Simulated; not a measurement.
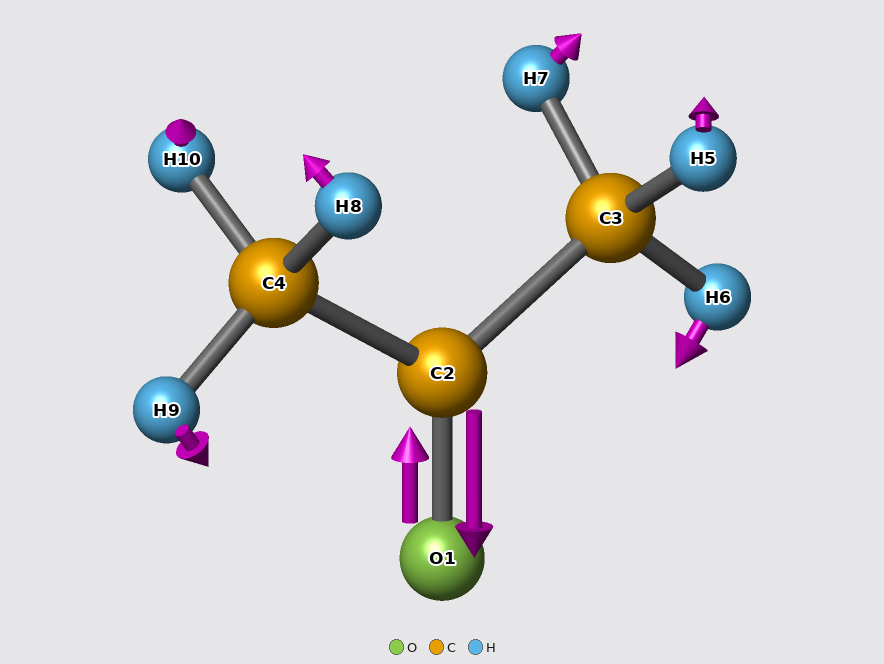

The arrows show one normal mode. Harmonic vibrations computed with RKS PBE0-D4/def2-TZVP at a stationary point of the same level.

Estimate its harmonic wavenumber.

1827 cm⁻¹; it is mode 18 of 24 counted from the lowest.

Time and hardware: the PBE0-D4/def2-TZVP vibrational analysis behind this took 62 s of wall time on one NVIDIA H100 GPU, with 4 threads of AMD EPYC 7R13. Shared host and GPU; development build.
